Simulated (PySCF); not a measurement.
## Electronic structure of CH₃P in real space

Input file:

```
{"job": {"kind": "uv", "xc": "CAM-B3LYP", "basis": "def2-SVPD", "ip": true, "dynamic": false}, "charge": 0, "multiplicity": 1}
C     -0.384013     0.056740    -0.233394
P      1.038963    -0.758010     0.061426
H     -0.465195     1.046268    -0.694647
H     -1.334192    -0.413095     0.045748
H      1.937769     0.233402    -0.460136
```

Launched as:

```sh
OMP_NUM_THREADS=1 python probes_run.py task.json out
```

Geometry: PBE0-D3(BJ)/def2-SVP.

Computed with CAM-B3LYP/def2-SVPD, SCF density, gas phase (PySCF).

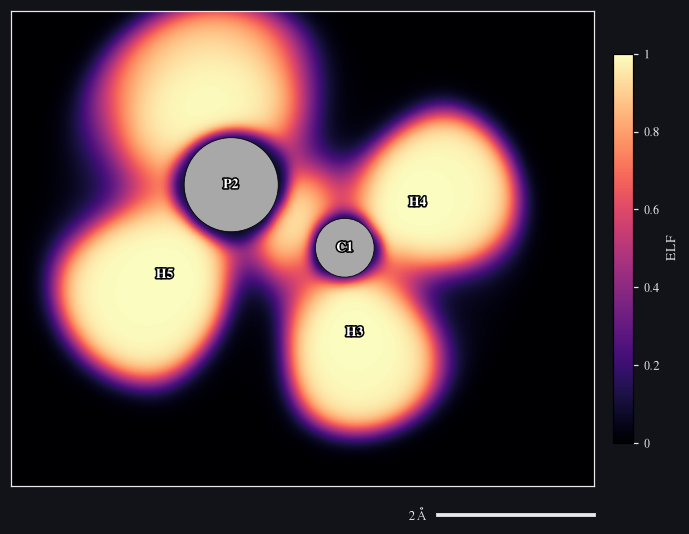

Figure 1. Electron localisation function on the molecular plane. Grey discs cover the atomic cores.

What do the fields say about this system?

Answer. Atoms in the plane: C, P and H. C–P (1.67 Å): the ELF peaks at about 0.95 between the atoms (localised, covalent bonding). C–H (1.09 Å): the ELF climbs to about 1 towards the hydrogen, as it does in any bond to H; a covalent bond by its length. P–H (1.44 Å): the ELF climbs to about 1 towards the hydrogen. The ELF also peaks beside P2, away from the bonds: lone-pair regions.

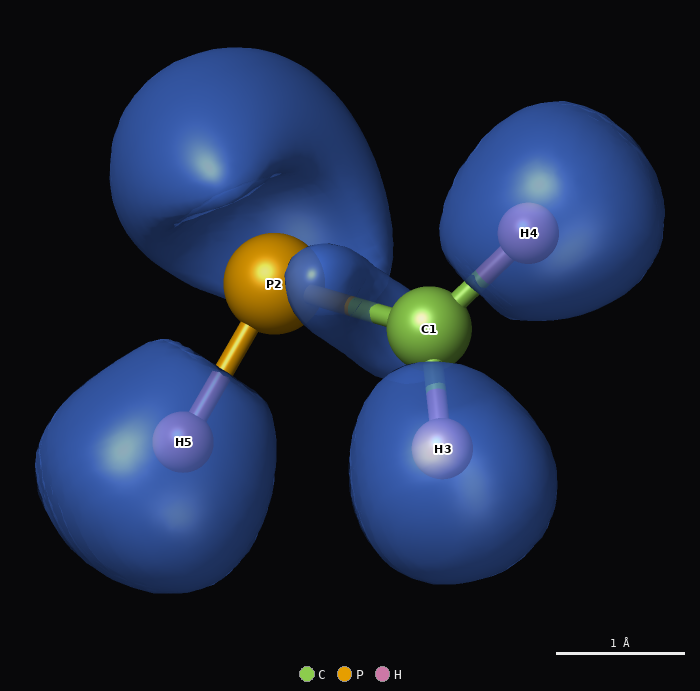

Figure 2. Isosurface of the electron localisation function at 0.85 (blue), seen at a tilt. Only the valence region is drawn (cores and ρ < 0.01 e/Å³ removed).

Identify the bonds, lone pairs and shells in this picture.

Answer. The surface consists of one region between bonded C–P atoms (shared pairs), three regions around hydrogen nuclei and one lobe on P, pointing away from the bonds (lone pairs).

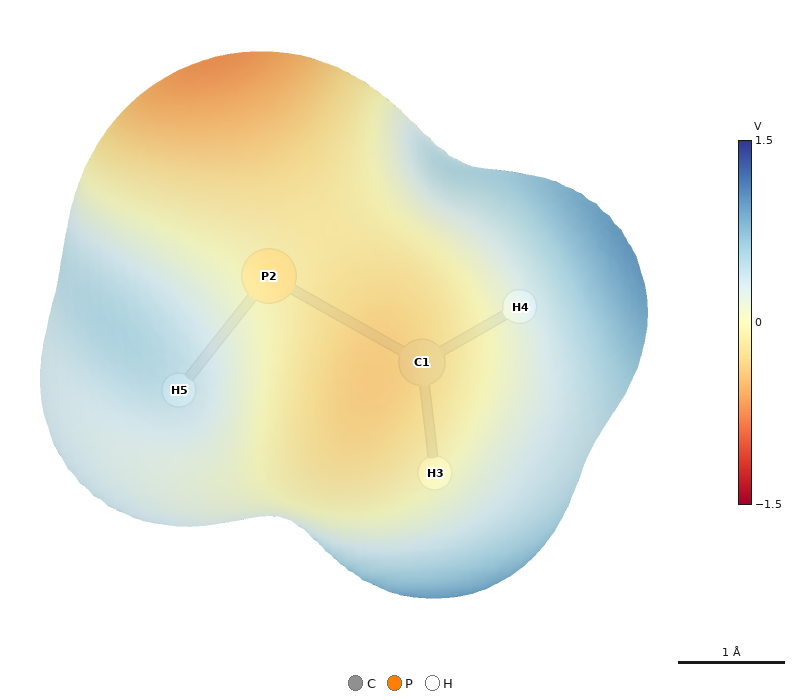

Figure 3. The molecular electrostatic potential painted on the density surface at 0.002 e/bohr³, seen at a tilt; red is negative and blue positive.

Which sites attract a positive test charge, and which a negative one?

Answer. A positive charge is drawn to the negative regions and a negative charge to the positive ones. The most negative region (about −0.7 V, or −16 kcal/mol for a unit charge) lies over P2, the most positive (about +1.0 V, or +23 kcal/mol for a unit charge) over H3 and H4.

What dipole moment does the calculation give?

Answer. Its dipole moment is 0.87 D.

The TDDFT CAM-B3LYP/def2-SVPD run behind this (5 atoms in its input) took 6.7 s (wall time) on one thread of Intel Xeon 6975P-C, with a peak memory of 0.33 GiB. The host was shared, so the time is rough.
